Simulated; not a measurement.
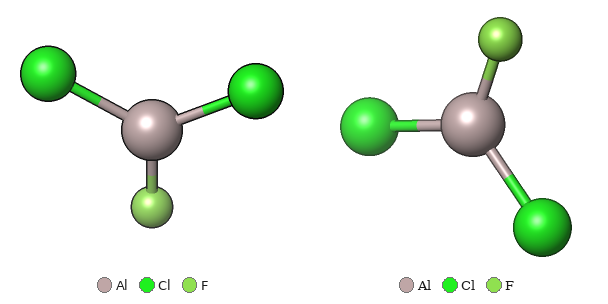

Figure made from data computed with an electronic-structure code.

Two views of one molecule.

Q: Count the atoms of each element.

A: AlCl₂F, 4 atoms: 1 aluminium, 2 chlorine and 1 fluorine.

Q: How many bonds of each kind are drawn?

A: 2 Al–Cl, 1 Al–F. Sticks follow a distance rule.

Q: Which point group does it belong to?

A: C2v.

The PBE0-D4/def2-TZVP relaxation behind this (4 atoms in its input) took 8 s (wall time) on 4 threads of Arm Neoverse V1. The host was shared, and the program was a development build.
